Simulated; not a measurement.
Single-point calculation of Rh

System: Rh (Fm-3m, 1 atom in the cell).
Method: DFT, PBE, plane waves, PAW.

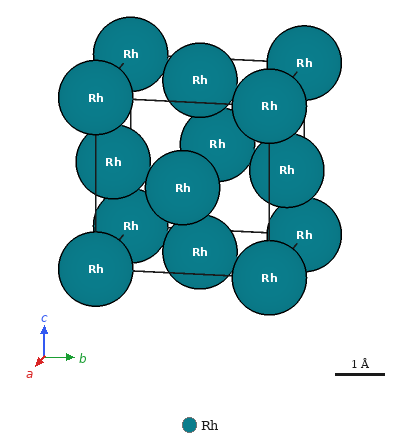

**Figure 1.** The structure as given in the input (spheres-only view of the cell 4 times as large as that of the calculation, set on its symmetry axes, seen slightly off an axis).

Input file:
```yaml
crystal:
  lattice:
    - [0.0, 1.8140109973, 1.8140109973]
    - [1.8140109973, 0.0, 1.8140109973]
    - [1.8140109973, 1.8140109973, 0.0]
  atoms:
    - { symbol: Rh, position: [0.0, 0.0, 0.0] }
kpoints:
  mp_grid: { grid: [17, 17, 17], kspacing: 0.3 }
scf:
  occupations: { method: fermi_dirac, width: 0.05 }
  max_iter: 75
hamiltonian:
  xc: pbe
  pseudopotentials: { kind: paw }
output:
  forces: true
  stress: true
  eigenvalues: true
  populations: true
```

Launch command:
```bash
dft run input.yaml --threads 1 --pin off --max-ram 2048MiB --backend cpu --events-out ev --progress --plain --runs-dir out
```

Log:
```
Error: invalid value for `kpoints.mp_grid.kspacing`: mutually exclusive with `grid` — set one or the other
```

Outcome:

- outcome: refused by the program
- space group (tolerance 0.01 Å): Fm-3m (225)
- hardware: 1 thread of Arm Neoverse V1, 24 GiB of memory available, shared host

Diagnosis:

This input holds a deliberate fault: a mesh with a zero or a mesh and a spacing (`kpoints.mp_grid.kspacing`). The program refused the input: “invalid value for `kpoints.mp_grid.kspacing`: mutually exclusive with `grid` — set one or the other”

The run behind this lasted 0.06 s of wall time on one thread of Arm Neoverse V1. The machine was shared with other jobs. The program was a development build.
